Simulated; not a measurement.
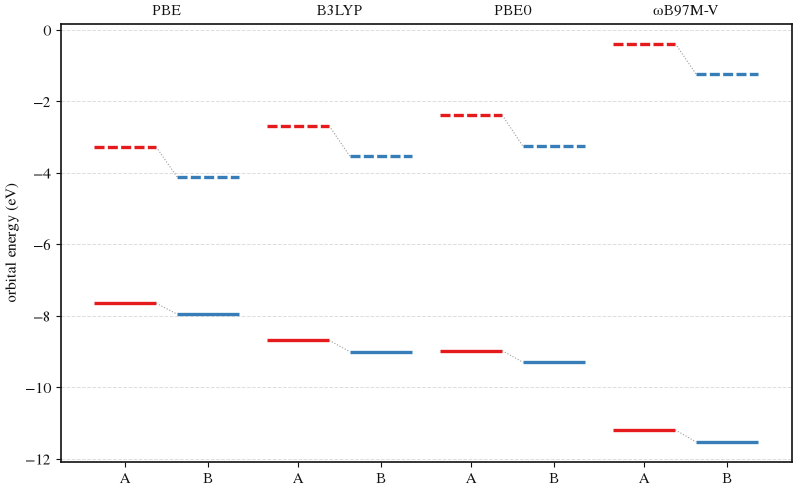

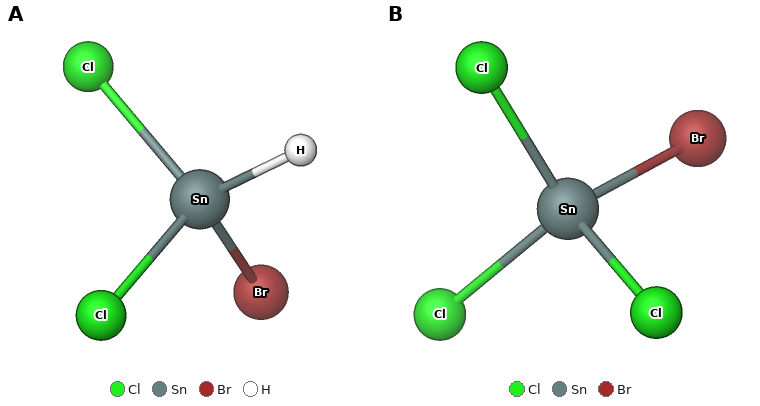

One change: A, SnHBrCl₂ (SMILES [Cl][SnH]([Cl])[Br]), becomes B, SnBrCl₃ (SMILES [Cl][Sn]([Cl])([Cl])[Br]). H on Sn is replaced by Cl. HOMO (solid) and LUMO (dashed) computed in def2-TZVPP at PBE0-D4/def2-TZVP geometries, both minima by their frequencies, gas phase.

Q: What does the change do to HOMO and LUMO?

A: PBE: the HOMO falls by 0.30 eV, the LUMO falls by 0.83 eV, and the separation goes from 4.37 to 3.84 eV. B3LYP: the HOMO falls by 0.32 eV, the LUMO falls by 0.85 eV, and the separation goes from 6.00 to 5.47 eV. PBE0: the HOMO falls by 0.33 eV, the LUMO falls by 0.87 eV, and the separation goes from 6.59 to 6.04 eV. ωB97M-V: the HOMO falls by 0.33 eV, the LUMO falls by 0.85 eV, and the separation goes from 10.81 to 10.29 eV.

Q: Do the functionals agree on the effect?

A: They agree on the direction for both levels; the HOMO shift lies between −0.33 and −0.30 eV and the LUMO shift between −0.87 and −0.83 eV, while the separations themselves differ by up to 6.4 eV between functionals.

Note: core potentials past krypton; spin-orbit coupling is left out, and with Sn it can shift these values.
